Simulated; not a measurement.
```sh
dft run in.yaml --threads 2 --pin off --events-out ev --progress --plain --max-ram 4352MiB
```

```yaml
crystal:
  periodic: [false, false, false]
  atoms:
    - {symbol: C, position_ang: [1.726648, -0.112605, 0.650910]}
    - {symbol: I, position_ang: [-0.285456, 0.135317, 0.345421]}
    - {symbol: H, position_ang: [-1.176788, -1.121054, -0.342005]}
    - {symbol: H, position_ang: [-0.813135, 1.119208, -0.919099]}
basis:
  gaussian: {orbitals: def2-TZVPP}
total_charge: 1
hamiltonian: {xc: r2scan, dispersion: d4}
```

Work out the structure from the coordinates.

It has 4 atoms: 1 carbon, 2 hydrogen and 1 iodine (CH₂I⁺). The point group is Cs. Coordination: 1 I trigonal pyramidal.

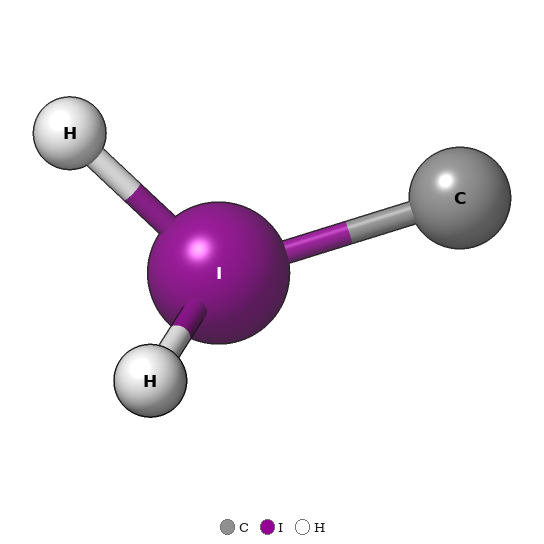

Timing: the r2SCAN-D4/def2-TZVPP run behind this (4 atoms in its input) needed 4 s on 2 threads of Arm Neoverse V1. The host was shared with other jobs. The program was a development build.
